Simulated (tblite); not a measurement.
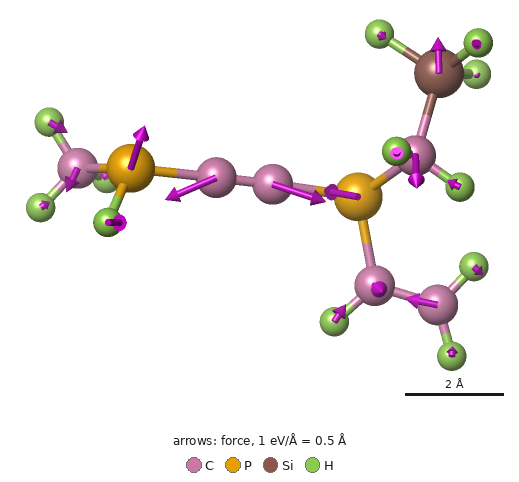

Starting geometry of C6H12P2Si with the computed forces as purple arrows. The picture is a ball-and-stick view, seen face on.

Computed with tblite, GFN2-xTB geometry optimisation, gas phase. 

Q: What follows when this structure is relaxed?

A: It isn't relaxed: the largest force vector, on C atoms, is 2.34 eV/Å. The final displacements have little in common with the starting forces (cosine between the two patterns 0.14). After 190 geometry steps the energy has fallen by 1.531 eV. The largest move after the best rigid fit is that of an H atom, 1.55 Å. Largest moves by element: H 1.55 Å, Si 0.78 Å, P 0.60 Å, C 0.57 Å. Near-neighbour distances that change, for instance: C–P 1.834 → 1.764 Å, H–P 1.466 → 1.408 Å, C–Si 1.857 → 1.906 Å, H–Si 1.492 → 1.466 Å. Bond angles that change, for instance: C–P–H 112.0° → 94.4°, C–P–C 112.1° → 98.7°, C–P–C 108.5° → 95.7°. Among other motions, groups turn about C–P by about 40°, C–P by about 20°.

Timing: the GFN2-xTB geometry optimisation behind this (21 atoms in its input) took 2.1 s (wall time) on one thread of Arm Neoverse V1, with a peak memory of 0.18 GiB. The host was shared, so the time is rough.
